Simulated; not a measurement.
# Atoms in Ga₂AsP

Ga₂AsP in the trigonal space group R3̄m, with a = 3.603 Å and c = 18.265 Å. Cell and atoms were relaxed with LDA.

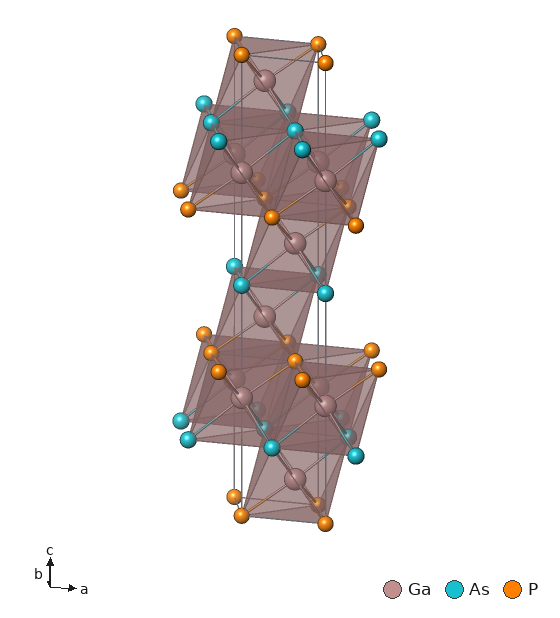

The Ga atoms sit inside the shaded polyhedra. Thin lines mark the conventional cell. Atoms beyond the cell are drawn where they complete the neighbours of those inside.

Around each Ga lie three As and three P, at the corners of an octahedron, three at 2.52 Å and three at 2.64 Å. Each As is bound to six Ga. Each P is bound to six Ga. The bonds link all atoms into one three-dimensional net.

The conventional cell holds 3 formula units in 205.3 Å³, which makes a density of 5.95 g/cm³. The structure was constructed for the calculation and doesn't come from an experiment.

Run time: 88 s on 2 threads of Arm Neoverse V2, shared host (cell relaxation, LDA, Ga2AsP, 4 atoms, k-mesh 15×15×15, cutoff 420 eV).
